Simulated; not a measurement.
# Layer-resolved density of states of 2H-WSe₂ bilayer, 3R (AB)

The density of states of 2H-WSe₂ bilayer, 3R (AB), projected onto the atoms of each layer (PBE-D3(BJ), 18 × 18 k-points in the plane). Symbols along the top name the layers, the dashed line is the valence edge. The brightest or darkest 1 % of values share one colour.

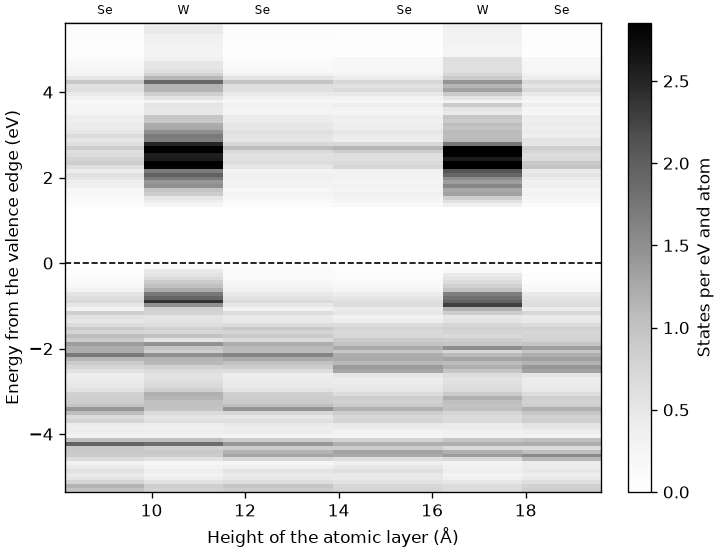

On this mesh of k-points the gap is 1.31 eV, and no layer has states in it. In the top 1 eV of the valence band the W layer at 10.7 Å has the most states per atom (1.05 per eV), in the lowest 1 eV of the conduction band the W layer at 17.1 Å (1.42). Spin–orbit coupling is left out.

Unless a measurement is named, the values are calculated.

Cost of the run (SCF, bands and DOS, PBE-D3(BJ), WSe2, 6 atoms, k-mesh 18×18×1, cutoff 420 eV): 33 s of wall time on 4 threads of Arm Neoverse V1, shared host.
